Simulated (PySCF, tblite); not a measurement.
# C₆H₆BSe−: geometry, infrared bands and NMR shifts

Wanted: the infrared bands and NMR shifts of C₆H₆BSe− (`Bc1cccc([Se-])c1`), by calculation.

Computed with tblite 0.8.0 and PySCF 2.14.0, with density-fitted response routines of our own, on a single molecule in the gas phase. Atoms are numbered from 0 throughout.

## 1. Starting geometry

14 atoms, charge -1, multiplicity 1; geometry from: force field or distance geometry start.

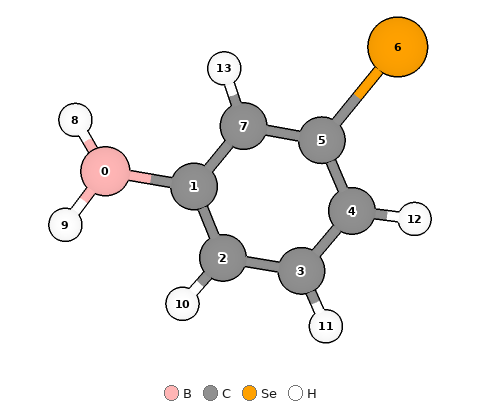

As it starts; boron pink, carbon grey, selenium orange, hydrogen white, atoms numbered.

## 2. Relaxing the molecule with GFN2-xTB

Job settings and geometry (Å):

```
{"job": {"kind": "relax", "xc": "GFN2-xTB", "basis": "xTB"}, "charge": -1, "multiplicity": 1}
B      2.437100     0.359900     0.027200
C      0.888400     0.091500    -0.022500
C      0.366500    -1.184600    -0.110900
C     -1.003000    -1.411900    -0.158500
C     -1.870800    -0.350600    -0.074300
C     -1.328500     0.912200     0.016800
Se    -2.629000     2.573500     0.121800
C      0.038300     1.163400     0.059900
H      2.907400     1.028400     0.884500
H      3.149900    -0.475900    -0.409100
H      1.061100    -2.000600    -0.167500
H     -1.443200    -2.403700    -0.227100
H     -2.963900    -0.494300    -0.097000
H      0.389100     2.192300     0.134600
```

Command:

```console
$ OMP_NUM_THREADS=1 python probes_run.py task.json out
```

One launch serves the whole session: the jobs run in the order shown.

The program printed:

```text
step      E/eV     max force
  0    -558.33449    2.671
  1    -558.58110    1.848
  2    -558.77672    1.461
  3    -558.82962    0.812
  4    -558.85402    0.381
  5    -558.86566    0.389
  6    -558.87179    0.290
  7    -558.87530    0.151
  8    -558.87802    0.169
  9    -558.88029    0.147
 10    -558.88262    0.153
 11    -558.88535    0.160
 12    -558.88822    0.165
 13    -558.89115    0.164
 14    -558.89446    0.222
 15    -558.89869    0.267
 16    -558.90448    0.270
 17    -558.91177    0.227
 18    -558.91889    0.173
 19    -558.92409    0.219
 20    -558.92785    0.215
 21    -558.93127    0.159
 22    -558.93420    0.194
 23    -558.93550    0.164
 24    -558.93734    0.083
 25    -558.93807    0.071
 26    -558.93921    0.059
 27    -558.94013    0.092
 28    -558.94133    0.103
 29    -558.94233    0.086
 30    -558.94348    0.080
 31    -558.94458    0.101
 32    -558.94587    0.109
 33    -558.94717    0.088
 34    -558.94826    0.074
 35    -558.94908    0.076
 36    -558.94980    0.076
 37    -558.95049    0.083
 38    -558.95127    0.054
 39    -558.95156    0.037
 40    -558.95175    0.038
 41    -558.95189    0.035
 42    -558.95201    0.024
 43    -558.95207    0.016
 44    -558.95211    0.017
 45    -558.95215    0.018
 46    -558.95219    0.013
 47    -558.95222    0.013
 48    -558.95224    0.014
 49    -558.95226    0.014
 50    -558.95229    0.013
 51    -558.95234    0.016
 52    -558.95238    0.015
 53    -558.95243    0.016
 54    -558.95246    0.014
 55    -558.95250    0.013
 56    -558.95254    0.018
 57    -558.95259    0.021
 58    -558.95263    0.017
 59    -558.95267    0.010
 60    -558.95269    0.007
```

Relaxation path: (not every step is listed)

| step | energy from step 0 (eV) | largest force (eV/Å) |
| --- | --- | --- |
| 0 | 0.0000 | 2.6712 |
| 1 | -0.2466 | 1.8475 |
| 2 | -0.4422 | 1.4607 |
| 3 | -0.4951 | 0.8121 |
| 4 | -0.5195 | 0.3808 |
| 5 | -0.5312 | 0.3892 |
| 6 | -0.5373 | 0.2897 |
| 7 | -0.5408 | 0.1510 |
| 8 | -0.5435 | 0.1693 |
| 12 | -0.5537 | 0.1649 |
| 16 | -0.5700 | 0.2698 |
| 20 | -0.5934 | 0.2150 |
| 24 | -0.6028 | 0.0831 |
| 28 | -0.6068 | 0.1032 |
| 32 | -0.6114 | 0.1094 |
| 36 | -0.6153 | 0.0764 |
| 40 | -0.6173 | 0.0385 |
| 44 | -0.6176 | 0.0166 |
| 48 | -0.6178 | 0.0142 |
| 52 | -0.6179 | 0.0153 |
| 55 | -0.6180 | 0.0134 |
| 56 | -0.6181 | 0.0185 |
| 57 | -0.6181 | 0.0208 |
| 58 | -0.6181 | 0.0169 |
| 59 | -0.6182 | 0.0104 |
| 60 | -0.6182 | 0.0073 |

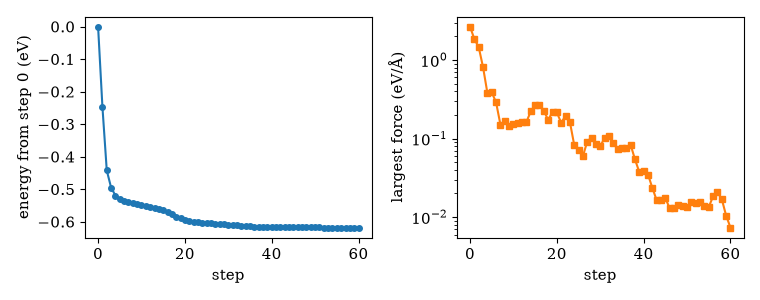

Energy and largest force along the relaxation.

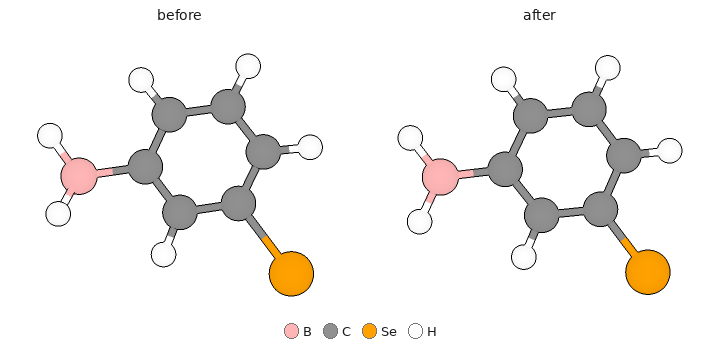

Before and after, at one scale.

Close pairs (by a distance rule), those that changed most:

| bond | before (Å) | after (Å) | change (Å) |
| --- | --- | --- | --- |
| C5–Se6 | 2.112 | 1.881 | -0.232 |
| B0–C1 | 1.573 | 1.532 | -0.041 |
| C1–C7 | 1.371 | 1.401 | +0.030 |
| C1–C2 | 1.382 | 1.408 | +0.026 |
| C4–H12 | 1.103 | 1.081 | -0.022 |
| C4–C5 | 1.377 | 1.393 | +0.015 |
| B0–H8 | 1.184 | 1.174 | -0.011 |
| C2–H10 | 1.073 | 1.083 | +0.010 |

The next job starts from the end point, and lists it.

## 3. Infrared spectrum with GFN2-xTB

Job settings and geometry (Å):

```
{"job": {"kind": "ir", "xc": "GFN2-xTB", "basis": "xTB"}, "charge": -1, "multiplicity": 1}
B      2.421697     0.289060     0.114010
C      0.907094     0.073522     0.038567
C      0.353256    -1.208886    -0.137873
C     -1.013265    -1.391214    -0.207037
C     -1.871633    -0.311564    -0.103189
C     -1.364689     0.973558     0.073018
Se    -2.528856     2.443448     0.218261
C      0.011807     1.146302     0.140846
H      2.875338     1.362066     0.255505
H      3.159769    -0.623842     0.029494
H      1.015451    -2.061968    -0.221347
H     -1.421671    -2.386757    -0.343934
H     -2.942268    -0.451055    -0.157201
H      0.397293     2.146859     0.278715
```

The program printed:

```text
mode    cm-1     km/mol
  1     131.0      2.36
  2     161.5      0.95
  3     182.1      1.29
  4     228.2      0.51
  5     300.4      0.41
  6     334.8      0.06
  7     385.2      0.04
  8     459.1      0.06
  9     507.2      2.38
 10     637.1     15.44
 11     649.2      0.06
 12     757.9     38.87
 13     826.4     29.34
 14     831.1    139.02
 15     850.0      7.82
 16     860.8      0.82
 17     888.6      1.21
 18     918.5      0.21
 19     976.1      0.39
 20    1096.0    109.03
 21    1129.5      1.49
 22    1163.7     16.89
 23    1192.9      0.32
 24    1256.4    242.71
 25    1273.7     69.90
 26    1334.4      2.28
 27    1382.7     27.12
 28    1449.4     27.04
 29    1536.2    153.62
 30    1562.7     33.63
 31    2573.3    320.55
 32    2610.9    181.79
 33    3012.9     77.51
 34    3038.0    155.16
 35    3072.9     37.63
 36    3074.0     20.47
```

Which atoms move in the most intense modes:

| cm⁻¹ | km/mol | atoms |
| --- | --- | --- |
| 831 | 139.0 | H9 32 %, H8 30 %, B0 27 % |
| 1096 | 109.0 | C5 29 %, H13 25 %, H11 15 %, C4 13 % |
| 1256 | 242.7 | H13 27 %, B0 20 %, H8 15 %, H9 13 % |
| 1536 | 153.6 | C4 36 %, C3 15 %, C1 14 %, C2 13 % |
| 2573 | 320.6 | H9 90 % |
| 2611 | 181.8 | H8 89 % |
| 3013 | 77.5 | H11 82 %, H10 10 % |
| 3038 | 155.2 | H10 82 % |

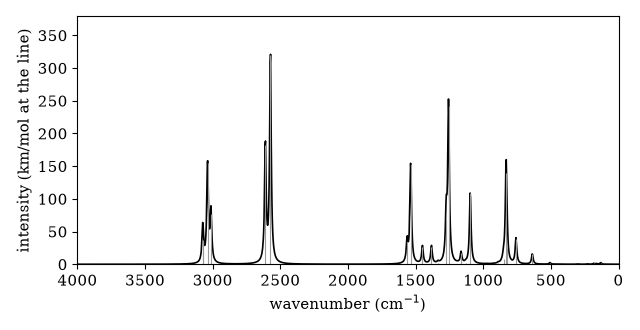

The infrared spectrum from these modes, unscaled. Lines are broadened to a width of 14 cm⁻¹ (Lorentzian).

## 4. Nuclear shieldings: PBE0/pcSseg-1

Same as in step 3 but for these lines:

```diff
@@ -1,2 +1,2 @@
-{"job": {"kind": "ir", "xc": "GFN2-xTB", "basis": "xTB"}, "charge": -1, "multiplicity": 1}
+{"job": {"kind": "nmr", "xc": "PBE0", "basis": "pcSseg-1"}, "charge": -1, "multiplicity": 1}
 B      2.421697     0.289060     0.114010
```

Level: GIAO PBE0/pcSseg-1 NMR shielding, non-relativistic, gas phase.

The program printed:

```text
coarse grid: 58424 points
cycle   1  E = -2657.7303417530  dE =  1.610e-01  |g| = 6.996e-01  |ddm| = 3.945e+00
cycle   2  E = -2657.7474486534  dE = -1.711e-02  |g| = 3.933e-01  |ddm| = 1.957e+00
cycle   3  E = -2657.7792704586  dE = -3.182e-02  |g| = 2.660e-01  |ddm| = 1.273e+00
cycle   4  E = -2657.7987420370  dE = -1.947e-02  |g| = 6.319e-02  |ddm| = 3.997e-01
cycle   5  E = -2657.7997259308  dE = -9.839e-04  |g| = 2.875e-02  |ddm| = 1.059e-01
cycle   6  E = -2657.7999179969  dE = -1.921e-04  |g| = 4.244e-03  |ddm| = 2.863e-02
cycle   7  E = -2657.7999231831  dE = -5.186e-06  |g| = 2.685e-03  |ddm| = 9.453e-03
final grid: 123768 points
cycle   8  E = -2657.7999533998  dE =  4.187e-06  |g| = 5.050e-03  |ddm| = 9.795e-03
cycle   9  E = -2657.7999327079  dE =  2.069e-05  |g| = 9.933e-03  |ddm| = 1.730e-02
cycle  10  E = -2657.7999606850  dE = -2.798e-05  |g| = 4.958e-04  |ddm| = 1.151e-02
cycle  11  E = -2657.7999607532  dE = -6.817e-08  |g| = 1.003e-04  |ddm| = 6.146e-04
cycle  12  E = -2657.7999607604  dE = -7.138e-09  |g| = 5.107e-05  |ddm| = 3.227e-04
cycle  13  E = -2657.7999607633  dE = -2.938e-09  |g| = 3.700e-05  |ddm| = 2.828e-04
cycle  14  E = -2657.7999607638  dE = -4.711e-10  |g| = 3.630e-06  |ddm| = 8.162e-05
converged SCF energy = -2657.7999607638

GIAO shielding tensors (ppm)
atom      isotropic    diamagn.    paramagn.     s11        s22        s33       span
  0 B       28.342     192.305    -163.963    -25.687     -5.754    116.467    142.154
  1 C       40.297     251.888    -211.591    -38.034    -32.787    191.713    229.746
  2 C       55.689     252.138    -196.449    -40.185     49.254    157.999    198.184
  3 C       60.061     254.503    -194.443    -48.984     63.346    165.819    214.803
  4 C       38.259     248.747    -210.487    -72.105     49.946    136.937    209.042
  5 C        3.343     253.345    -250.002    -91.727    -58.848    160.604    252.331
  6 Se    1404.894    3001.389   -1596.494   1092.685   1160.270   1961.727    869.042
  7 C       31.236     247.857    -216.621    -56.981     26.959    123.731    180.713
  8 H       24.918      30.673      -5.756     18.881     27.295     28.577      9.696
  9 H       24.844      30.710      -5.866     18.992     27.339     28.203      9.211
 10 H       25.099      32.928      -7.829     22.776     24.945     27.576      4.800
 11 H       25.367      31.348      -5.981     22.555     25.541     28.004      5.448
 12 H       23.238      31.304      -8.066     19.625     21.085     29.004      9.380
 13 H       23.430      32.078      -8.648     19.284     20.784     30.223     10.938
```

It took 67 s on 1 thread of Arm Neoverse N1, shared host; peak memory 0.87 GiB.

The references, computed at this level on geometries of the same kind, shield at (ppm): 1H TMS 31.72, 13C TMS 186.9, 11B BF3·OEt2 100.1, 77Se Me2Se 1758. Their shielding less the atom's gives the shift. The references are single molecules in the gas phase. Atoms listed in one row are averaged.

| atoms | environment | σ (ppm) | δ (ppm) |
| --- | --- | --- | --- |
| C5 | substituted aromatic carbon | 3.3 | 183.6 |
| C7 | aromatic CH | 31.2 | 155.7 |
| C4 | aromatic CH | 38.3 | 148.7 |
| C1 | substituted aromatic carbon | 40.3 | 146.6 |
| C2 | aromatic CH | 55.7 | 131.2 |
| C3 | aromatic CH | 60.1 | 126.9 |
| H12 | hydrogen on an aromatic CH | 23.24 | 8.48 |
| H13 | hydrogen on an aromatic CH | 23.43 | 8.29 |
| H8, H9 | hydrogen on a boron bonded to C | 24.88 | 6.84 |
| H10 | hydrogen on an aromatic CH | 25.10 | 6.62 |
| H11 | hydrogen on an aromatic CH | 25.37 | 6.35 |
| B0 | boron bonded to C, 2 H | 28.3 | 71.7 |
| Se6 | selenium bonded to C | 1405 | 353 |

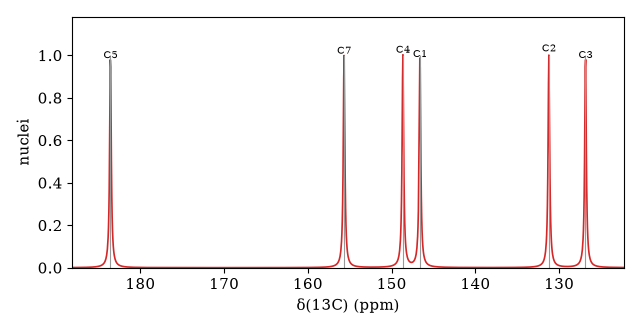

13C lines at the computed shifts, without couplings. Lines are broadened to a width of 0.23 ppm (Lorentzian).

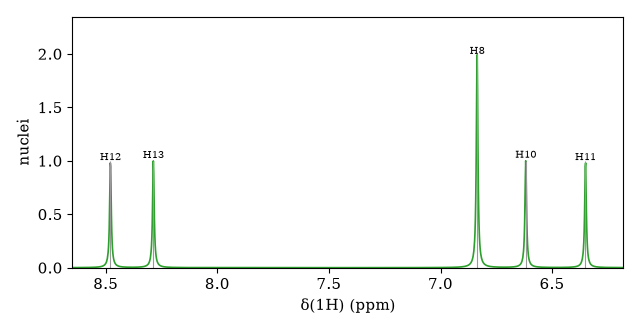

1H lines at the computed shifts, without couplings. Lines are broadened to a width of 0.01 ppm (Lorentzian).

Charges from the same density, by scheme (e):

| atoms | Mulliken | IAO | Hirshfeld | ESP fit |
| --- | --- | --- | --- | --- |
| B0 | 0.22 | -0.04 | 0.08 | 0.16 |
| C1 | -0.27 | -0.15 | -0.10 | -0.09 |
| C2 | -0.12 | -0.17 | -0.09 | -0.21 |
| C3 | -0.07 | -0.17 | -0.08 | -0.34 |
| C4 | 0.01 | -0.15 | -0.07 | 0.24 |
| C5 | -0.25 | -0.11 | -0.05 | -0.32 |
| Se6 | -0.56 | -0.60 | -0.56 | -0.65 |
| C7 | 0.03 | -0.12 | -0.06 | 0.17 |

Mulliken charges:

B0 0.22; C1 -0.27; C2 -0.12; C3 -0.07; C4 0.01; C5 -0.25; Se6 -0.56; C7 0.03; H8 -0.06; H9 -0.08; H10 0.04; H11 0.05; H12 0.04; H13 0.03

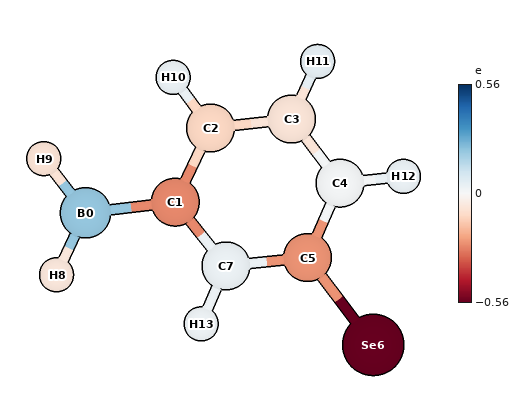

Mulliken charges, as colours on the atoms.

Mayer bond orders: B0–C1 1.12, C1–C2 1.31, C2–C3 1.44, C3–C4 1.40, C4–C5 1.32, C5–Se6 1.13, C5–C7 1.33, C7–C1 1.35.

Ring of atoms C1, C2, C3, C4, C5, C7: NICS(0) -3.4, NICS(1) -7.6, NICS(1)zz -17.1 ppm (means of both faces).

## 5. Summary of results

| quantity | value |
| --- | --- |
| strongest single infrared mode (GFN2-xTB) | 2573 cm⁻¹, 321 km/mol |
| zero-point energy (GFN2-xTB) | 61.0 kcal/mol |
| 13C shifts against TMS (PBE0/pcSseg-1) | 183.6, 155.7, 148.7, 146.6, 131.2, 126.9 ppm |
| 1H shifts against TMS (PBE0/pcSseg-1, means over atoms taken as alike) | 8.48, 8.29, 6.84, 6.62, 6.35 ppm |
| 11B shifts against BF3·OEt2 (PBE0/pcSseg-1) | 71.7 ppm |
| 77Se shifts against Me2Se (PBE0/pcSseg-1) | 353 ppm |

In words: Relaxing lowered the energy by 0.618 eV in 60 steps; the close pair that moved most is C5–Se6, from 2.112 to 1.881 Å. No mode is imaginary among the 36: a minimum at this level. The strongest single mode, at 2573 cm⁻¹, moves mainly H9. GFN2-xTB is a fitted tight-binding method: band positions and strengths are rough. Its intensities can rank the bands wrongly. At PBE0/pcSseg-1: The largest span, 869 ppm, is at Se6, where the paramagnetic term is -1596 ppm. NICS(1)zz of -17 ppm above the planar ring from C1 marks a diatropic (aromatic) ring current. Spin-orbit coupling is left out, which matters for shieldings and couplings at and beside the heavy atoms.
